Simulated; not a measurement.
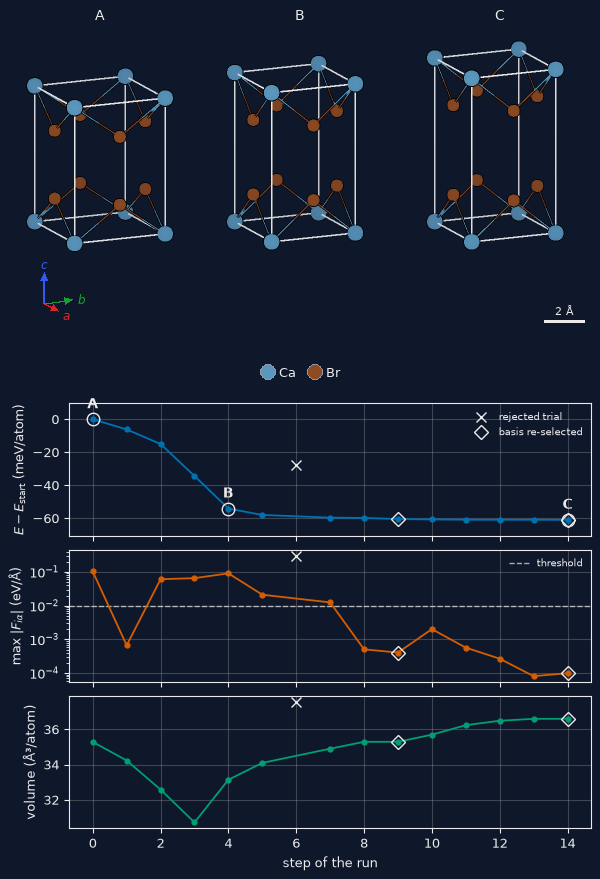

Frames of a relaxation of crystalline CaBr₄ (a generated structure, set up in P4/mmm), marked on the history of the run. The picture is a ball-and-stick view of the cell of the calculation, seen slightly off an axis.

All numbers below come from DFT PBE, scalar-relativistic, plane waves, PAW. Set-up: plane-wave cutoff 420 eV; k-point mesh 8 × 8 × 6; occupations gaussian; smearing width 0.1 eV; no spin polarisation; cell and atoms relaxed; force threshold 0.01 eV/Å; at most 80 steps.

### What happens along the run?

Over 11 accepted moves (14 points after the start) the energy falls by 60.9 meV per atom. Largest force component: 0.1 eV/Å at the start, under 0.0001 eV/Å at the end. Pressure: −1.06 GPa at the start and 0.00 GPa at the end. The line search rejected the trial step at point 6 of the run, counted from 0. The SCF was repeated twice at an unchanged geometry on a basis and grid sized afresh for the cell, which shifted the energy by 0.7 meV per atom at most. The largest moves relative to the cell, 0.20 Å, are those of Br atoms. Ca stays in place. Cell: a = b 4.997 → 4.635 Å (−7.2 %), c 7.067 → 8.517 Å (+20.5 %). Volume +3.7 %. Among the contacts that change: Br–Ca 3.060 → 3.014 Å. Bond angles that change, for instance: Ca–Br–Ca 109.5° → 100.5°. The space group stays P4/mmm (No. 123). The run took 3.2 min on 1 thread of Arm Neoverse V2, with other jobs on the host, peak memory 0.51 GiB. Energy changes below include the shifts from bases selected anew. From step 0 to 4: volume −6.1 %, energy −54.1 meV per atom. From step 4 to 14: Br atoms move most (0.20 Å), volume +10.4 %, energy −6.8 meV per atom.

```csv
step,"E − E(0), meV/atom","largest force component, eV/Å","pressure, GPa","volume, Å³/atom",note
0,0.00,0.1033,-1.06,35.291,
1,-6.12,0.0007,-0.36,34.234,
2,-14.97,0.0608,0.61,32.585,
3,-34.33,0.0655,2.22,30.722,
4,-54.07,0.0907,0.22,33.144,
5,-57.94,0.0211,0.60,34.099,
6,-27.59,0.3066,-0.20,37.564,rejected
7,-59.56,0.0125,0.11,34.904,
8,-59.74,0.0005,0.01,35.295,
9,-60.42,0.0004,0.06,35.295,"same geometry, new basis"
10,-60.65,0.0020,0.00,35.700,
11,-60.82,0.0006,0.00,36.240,
12,-60.84,0.0003,0.00,36.491,
13,-60.84,0.0001,0.00,36.598,
14,-60.89,0.0001,0.00,36.598,"same geometry, new basis"
```
